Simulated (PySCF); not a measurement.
# B₂BrH₇N₂: NMR shifts at several levels of theory, part 2 of 2

PySCF 2.14.0. Atoms count from 0. The steps go on from the part before.

### 6 Nuclear shieldings: PBE0/cc-pVTZ

What the job is given:

```
{"job": {"kind": "nmr", "xc": "PBE0", "basis": "cc-pVTZ", "pop": true}, "charge": 0, "multiplicity": 1}
Br     2.383390    -0.188759    -1.388900
B      0.953697    -0.237524     0.012111
N     -0.048372     0.974242    -0.113879
B     -1.222024    -0.116099    -0.170307
N     -0.158788    -1.307095    -0.315446
H      1.400118    -0.357200     1.130126
H     -0.054059     1.611868     0.677634
H      0.066674     1.518300    -0.967168
H     -1.930848     0.005500    -1.149970
H     -1.804453    -0.182503     0.894380
H     -0.087779    -1.701248    -1.251455
H     -0.231401    -2.069565     0.352682
```

Method: GIAO PBE0/cc-pVTZ NMR shielding, non-relativistic, gas phase.

Standard output:

```text
coarse grid: 45240 points
cycle   1  E = -2737.2841755149  dE = -6.215e-01  |g| = 3.622e-01  |ddm| = 6.663e+00
cycle   2  E = -2737.2971459101  dE = -1.297e-02  |g| = 3.094e-01  |ddm| = 1.385e+00
cycle   3  E = -2737.3177953258  dE = -2.065e-02  |g| = 7.755e-02  |ddm| = 6.031e-01
cycle   4  E = -2737.3190508366  dE = -1.256e-03  |g| = 2.143e-02  |ddm| = 1.336e-01
cycle   5  E = -2737.3191564285  dE = -1.056e-04  |g| = 4.521e-03  |ddm| = 3.542e-02
cycle   6  E = -2737.3191600337  dE = -3.605e-06  |g| = 1.084e-03  |ddm| = 7.178e-03
final grid: 95080 points
cycle   7  E = -2737.3190766645  dE = -1.055e-07  |g| = 1.270e-03  |ddm| = 8.434e-03
cycle   8  E = -2737.3190764303  dE =  2.342e-07  |g| = 1.566e-03  |ddm| = 4.366e-03
cycle   9  E = -2737.3190771017  dE = -6.714e-07  |g| = 9.533e-05  |ddm| = 2.431e-03
cycle  10  E = -2737.3190771037  dE = -2.009e-09  |g| = 1.838e-05  |ddm| = 1.393e-04
cycle  11  E = -2737.3190771038  dE = -7.185e-11  |g| = 7.004e-06  |ddm| = 3.566e-05
converged SCF energy = -2737.3190771038

GIAO shielding tensors (ppm)
atom      isotropic    diamagn.    paramagn.     s11        s22        s33       span
  0 Br    2537.396    3123.118    -585.722   2213.099   2532.333   2866.756    653.658
  1 B      107.455     190.295     -82.840     96.728    110.077    115.559     18.831
  2 N      223.416     296.766     -73.350    189.777    227.649    252.823     63.046
  3 B      118.505     193.444     -74.939    107.467    116.885    131.162     23.695
  4 N      223.254     296.674     -73.420    189.323    227.523    252.917     63.595
  5 H       27.106      29.091      -1.985     24.230     26.650     30.438      6.208
  6 H       29.015      29.251      -0.236     23.119     24.929     38.997     15.878
  7 H       29.409      29.313       0.096     24.038     27.793     36.396     12.357
  8 H       28.039      29.405      -1.366     24.659     27.367     32.092      7.433
  9 H       28.066      29.656      -1.589     24.899     27.763     31.537      6.637
 10 H       29.422      29.196       0.225     24.045     27.839     36.381     12.336
 11 H       29.011      29.066      -0.055     23.122     24.931     38.979     15.857
```

Run time: 43 s. Hardware: 1 thread of Arm Neoverse V1, shared host; peak memory 1.1 GiB.

Key values: δ Br0 81, B1 -4.7, B3 -15.7, N2 43.4, H5 4.19, H8 3.25 ppm (means over like atoms).

### 7 Nuclear shieldings: PBE0/aug-cc-pVDZ

The job, as its differences from that of step 6:

```diff
@@ -1,2 +1,2 @@
-{"job": {"kind": "nmr", "xc": "PBE0", "basis": "cc-pVTZ", "pop": true}, "charge": 0, "multiplicity": 1}
+{"job": {"kind": "nmr", "xc": "PBE0", "basis": "aug-cc-pVDZ", "pop": true}, "charge": 0, "multiplicity": 1}
 Br     2.383390    -0.188759    -1.388900
```

Method: GIAO PBE0/aug-cc-pVDZ NMR shielding, non-relativistic, gas phase.

Standard output:

```text
coarse grid: 45240 points
cycle   1  E = -2737.1747541697  dE = -5.875e-01  |g| = 3.269e-01  |ddm| = 1.021e+01
cycle   2  E = -2737.1871012475  dE = -1.235e-02  |g| = 2.975e-01  |ddm| = 2.375e+00
cycle   3  E = -2737.2079265582  dE = -2.083e-02  |g| = 5.602e-02  |ddm| = 8.214e-01
cycle   4  E = -2737.2086066984  dE = -6.801e-04  |g| = 2.209e-02  |ddm| = 1.704e-01
cycle   5  E = -2737.2087241774  dE = -1.175e-04  |g| = 2.503e-03  |ddm| = 6.594e-02
cycle   6  E = -2737.2087254775  dE = -1.300e-06  |g| = 1.399e-03  |ddm| = 1.702e-02
final grid: 95080 points
cycle   7  E = -2737.2086431162  dE =  6.821e-08  |g| = 1.652e-03  |ddm| = 2.342e-02
cycle   8  E = -2737.2086426713  dE =  4.450e-07  |g| = 2.053e-03  |ddm| = 1.091e-02
cycle   9  E = -2737.2086439345  dE = -1.263e-06  |g| = 1.373e-04  |ddm| = 5.777e-03
cycle  10  E = -2737.2086439390  dE = -4.495e-09  |g| = 1.778e-05  |ddm| = 2.845e-04
cycle  11  E = -2737.2086439390  dE = -6.321e-11  |g| = 5.015e-06  |ddm| = 5.218e-05
converged SCF energy = -2737.2086439390

GIAO shielding tensors (ppm)
atom      isotropic    diamagn.    paramagn.     s11        s22        s33       span
  0 Br    2538.937    3126.964    -588.027   2246.213   2483.880   2886.719    640.506
  1 B      112.619     214.509    -101.890    100.751    116.497    120.610     19.858
  2 N      233.453     282.369     -48.916    202.755    236.292    261.311     58.556
  3 B      122.649     234.430    -111.781    109.997    122.661    135.288     25.291
  4 N      233.297     281.305     -48.008    202.326    236.148    261.416     59.090
  5 H       27.010      24.331       2.679     24.095     26.529     30.406      6.311
  6 H       29.205      33.867      -4.663     23.415     25.287     38.912     15.497
  7 H       29.529      31.820      -2.291     24.271     28.033     36.282     12.011
  8 H       28.019      27.685       0.334     24.587     27.394     32.076      7.489
  9 H       28.063      28.827      -0.765     24.860     27.820     31.509      6.649
 10 H       29.541      31.044      -1.503     24.277     28.080     36.267     11.991
 11 H       29.200      32.857      -3.657     23.417     25.288     38.894     15.477
```

Run time: 26 s. Hardware: 1 thread of Arm Neoverse V1, shared host; peak memory 0.88 GiB.

Key values: δ Br0 105, B1 -2.4, B3 -12.5, N2 36.5, H5 4.38, H8 3.38 ppm (means over like atoms).

### 8 NMR shieldings: PBE0/pcSseg-0

The job, as its differences from that of step 7:

```diff
@@ -1,2 +1,2 @@
-{"job": {"kind": "nmr", "xc": "PBE0", "basis": "aug-cc-pVDZ", "pop": true}, "charge": 0, "multiplicity": 1}
+{"job": {"kind": "nmr", "xc": "PBE0", "basis": "pcSseg-0", "pop": true}, "charge": 0, "multiplicity": 1}
 Br     2.383390    -0.188759    -1.388900
```

With the program's defaults for keys left out, this is: GIAO PBE0/pcSseg-0 NMR shielding, non-relativistic, gas phase.

Standard output:

```text
coarse grid: 45240 points
cycle   1  E = -2733.9595949261  dE = -1.333e+00  |g| = 2.846e-01  |ddm| = 3.213e+00
cycle   2  E = -2733.9765312560  dE = -1.694e-02  |g| = 1.559e-01  |ddm| = 8.351e-01
cycle   3  E = -2733.9835328027  dE = -7.002e-03  |g| = 4.365e-02  |ddm| = 3.463e-01
cycle   4  E = -2733.9839981529  dE = -4.654e-04  |g| = 9.403e-03  |ddm| = 6.736e-02
cycle   5  E = -2733.9840199471  dE = -2.179e-05  |g| = 2.240e-03  |ddm| = 1.067e-02
cycle   6  E = -2733.9840208637  dE = -9.166e-07  |g| = 8.585e-04  |ddm| = 2.721e-03
final grid: 95080 points
cycle   7  E = -2733.9839765598  dE =  2.669e-08  |g| = 1.092e-03  |ddm| = 3.611e-03
cycle   8  E = -2733.9839763773  dE =  1.826e-07  |g| = 1.421e-03  |ddm| = 3.536e-03
cycle   9  E = -2733.9839768569  dE = -4.796e-07  |g| = 6.550e-05  |ddm| = 1.953e-03
cycle  10  E = -2733.9839768581  dE = -1.223e-09  |g| = 7.188e-06  |ddm| = 8.543e-05
cycle  11  E = -2733.9839768581  dE = -1.137e-11  |g| = 1.618e-06  |ddm| = 1.607e-05
converged SCF energy = -2733.9839768581

GIAO shielding tensors (ppm)
atom      isotropic    diamagn.    paramagn.     s11        s22        s33       span
  0 Br    2627.407    3117.211    -489.804   2323.725   2714.419   2844.078    520.354
  1 B      110.166     187.495     -77.329     98.850    112.870    118.780     19.930
  2 N      232.037     320.612     -88.575    196.750    237.319    262.043     65.294
  3 B      121.237     188.800     -67.563    109.800    119.318    134.592     24.792
  4 N      231.877     321.663     -89.786    196.277    237.232    262.123     65.845
  5 H       28.045      28.677      -0.632     25.314     26.967     31.852      6.538
  6 H       31.123      30.787       0.336     24.908     27.004     41.458     16.551
  7 H       31.745      31.128       0.617     26.360     29.753     39.122     12.763
  8 H       28.624      29.196      -0.573     24.585     28.083     33.203      8.617
  9 H       28.623      29.177      -0.554     24.697     28.500     32.674      7.977
 10 H       31.763      31.193       0.570     26.376     29.800     39.113     12.737
 11 H       31.118      30.770       0.348     24.908     27.003     41.443     16.536
```

Wall time 6.8 s (1 thread of Arm Neoverse V1, shared host); peak memory 0.49 GiB.

In short: δ Br0 -69, B1 -5.3, B3 -16.3, N2 34.1, H5 4.79, H9 4.21 ppm (means over like atoms).

### 9 Shielding tensors: PBE0/pcSseg-2

The job, as its differences from that of step 8:

```diff
@@ -1,2 +1,2 @@
-{"job": {"kind": "nmr", "xc": "PBE0", "basis": "pcSseg-0", "pop": true}, "charge": 0, "multiplicity": 1}
+{"job": {"kind": "nmr", "xc": "PBE0", "basis": "pcSseg-2", "pop": true}, "charge": 0, "multiplicity": 1}
 Br     2.383390    -0.188759    -1.388900
```

Level: GIAO PBE0/pcSseg-2 NMR shielding, non-relativistic, gas phase.

Standard output:

```text
coarse grid: 45240 points
cycle   1  E = -2737.2756449547  dE = -8.463e-01  |g| = 9.683e-01  |ddm| = 2.293e+00
cycle   2  E = -2737.2916927989  dE = -1.605e-02  |g| = 6.118e-01  |ddm| = 6.592e-01
cycle   3  E = -2737.3181567852  dE = -2.646e-02  |g| = 1.621e-01  |ddm| = 3.181e-01
cycle   4  E = -2737.3223721017  dE = -4.215e-03  |g| = 4.997e-02  |ddm| = 1.263e-01
cycle   5  E = -2737.3229361442  dE = -5.640e-04  |g| = 5.719e-03  |ddm| = 3.414e-02
cycle   6  E = -2737.3229435375  dE = -7.393e-06  |g| = 1.199e-03  |ddm| = 5.942e-03
final grid: 95080 points
cycle   7  E = -2737.3228736324  dE = -2.046e-07  |g| = 1.276e-03  |ddm| = 4.769e-03
cycle   8  E = -2737.3228735591  dE =  7.328e-08  |g| = 1.446e-03  |ddm| = 2.107e-03
cycle   9  E = -2737.3228740048  dE = -4.457e-07  |g| = 8.990e-05  |ddm| = 1.019e-03
cycle  10  E = -2737.3228740069  dE = -2.169e-09  |g| = 3.626e-05  |ddm| = 1.156e-04
cycle  11  E = -2737.3228740071  dE = -2.005e-10  |g| = 4.016e-06  |ddm| = 2.185e-05
converged SCF energy = -2737.3228740071

GIAO shielding tensors (ppm)
atom      isotropic    diamagn.    paramagn.     s11        s22        s33       span
  0 Br    2496.886    3124.285    -627.399   2157.328   2488.418   2844.912    687.584
  1 B      102.732     186.590     -83.857     91.820    105.849    110.528     18.709
  2 N      220.287     316.626     -96.339    185.587    224.635    250.640     65.053
  3 B      114.170     188.137     -73.967    103.293    112.100    127.118     23.825
  4 N      220.116     316.089     -95.973    185.118    224.498    250.733     65.615
  5 H       27.094      29.127      -2.033     24.194     26.609     30.479      6.285
  6 H       28.923      30.830      -1.908     22.981     24.746     39.041     16.060
  7 H       29.310      30.967      -1.658     23.837     27.635     36.457     12.620
  8 H       28.040      28.819      -0.778     24.739     27.316     32.065      7.326
  9 H       28.104      29.353      -1.248     25.004     27.773     31.535      6.531
 10 H       29.322      30.370      -1.048     23.843     27.681     36.442     12.599
 11 H       28.918      30.069      -1.152     22.983     24.747     39.022     16.040
```

Run time: 56 s. Hardware: 1 thread of Arm Neoverse V1, shared host; peak memory 1.3 GiB.

In short: δ Br0 95, B1 -3.7, B3 -15.1, N2 41.5, H5 4.15, H8 3.20 ppm (means over like atoms).

### 10 Comparing the runs: NMR shifts

Shifts (ppm) of some atoms, chosen among heavy atoms and hydrogens apart, means over like atoms, with basis size and wall time:

| run | H8 | H9 | H7 | Br0 | B1 | B3 | N2 | functions | time |
| --- | --- | --- | --- | --- | --- | --- | --- | --- | --- |
| PBE0/6-31G* | 3.48 | 3.39 | 1.46 | -26 | -3.7 | -13.9 | 27.1 | 102 | 11 s |
| PBE0/def2-SVP | 3.13 | 3.11 | 1.60 | 23 | -4.2 | -15.3 | 35.1 | 123 | 13 s |
| PBE0/def2-TZVP | 3.35 | 3.31 | 1.71 | 71 | -4.3 | -15.5 | 43.5 | 214 | 31 s |
| PBE0/cc-pVDZ | 3.29 | 3.29 | 1.61 | 40 | -2.2 | -12.6 | 38.9 | 118 | 13 s |
| PBE0/cc-pVTZ | 3.25 | 3.22 | 1.88 | 81 | -4.7 | -15.7 | 43.4 | 261 | 43 s |
| PBE0/aug-cc-pVDZ | 3.38 | 3.33 | 1.86 | 105 | -2.4 | -12.5 | 36.5 | 191 | 26 s |
| PBE0/pcSseg-0 | 4.21 | 4.21 | 1.08 | -69 | -5.3 | -16.3 | 34.1 | 75 | 6.8 s |
| PBE0/pcSseg-2 | 3.20 | 3.14 | 1.93 | 95 | -3.7 | -15.1 | 41.5 | 305 | 56 s |

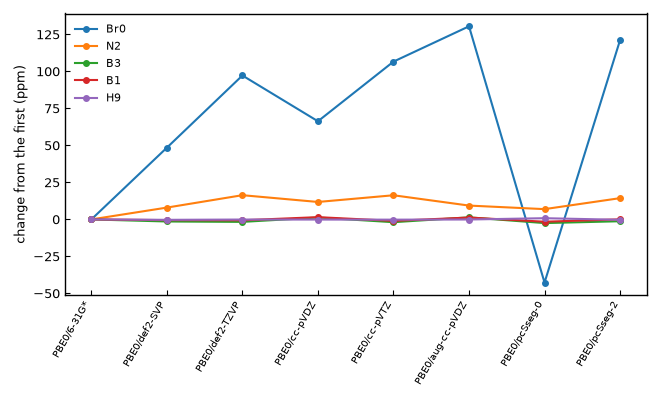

How five of the tabulated atoms move from run to run.

### 11 Summary of results

The summary covers parts 1 to 2.

| quantity | value |
| --- | --- |
| 1H shifts against TMS (PBE0/6-31G*, means over atoms taken as alike) | 4.21, 3.48, 3.39, 1.86, 1.46 ppm |
| 79Br shifts against HBr (PBE0/6-31G*) | -26 ppm |
| 11B shifts against BF3·OEt2 (PBE0/6-31G*) | -3.7, -13.9 ppm |
| 15N shifts against NH3 (PBE0/6-31G*, means over atoms taken as alike) | 27.1 ppm |
| range of the shift of Br0 | -69 to 105 ppm |

What this shows: Single values in the summary come from the first run of each kind that ended normally (PBE0/6-31G*), which need not be the best level. At PBE0/6-31G*: The largest span, 576 ppm, is at Br0, where the paramagnetic term is -515 ppm. In ppm, Br0 moves most: its shift spreads over 173 ppm, from -69 (PBE0/pcSseg-0) to 105 (PBE0/aug-cc-pVDZ). Part of that comes from the computed reference. Spin-orbit coupling is left out, which matters for shieldings and couplings at and beside the heavy atoms.
